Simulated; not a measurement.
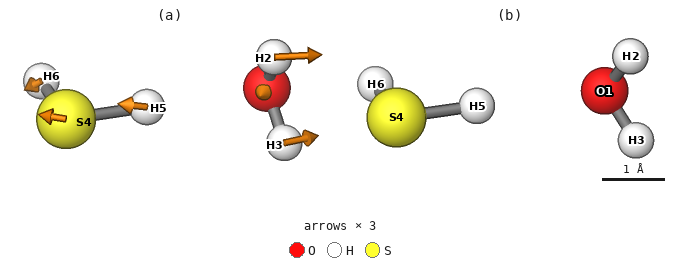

The structure of H$_{4}$SO before (left) and after (right) a relaxation, at one scale. The orange arrows give the displacements, magnified 3 times.

A ball-and-stick model, seen face on.

Theory: RKS PBE0-D4/def2-TZVP. Settings: force threshold 0.005 eV/Å; at most 200 steps.

> Describe what moved and what it gained.

The energy falls by 0.055 eV in 9 accepted moves (11 points after the start). The largest force component goes from 0.9 to 0.0014 eV/Å. The line search rejected the trial steps at points 1, 10 of the run, counted from 0. The atom that moves furthest after the best rigid fit is H2 (0.27 Å). By element the largest moves are H 0.27 Å, O 0.16 Å, S 0.16 Å. Near-neighbour distances that change, for instance: S4–H5 1.375 → 1.349 Å, S4–H6 1.360 → 1.341 Å, O1–H2 0.976 → 0.960 Å. Among the angles between lasting bonds that change: H2–O1–H3 102.8° → 105.6°. The run took about 14 core-seconds on a shared host.
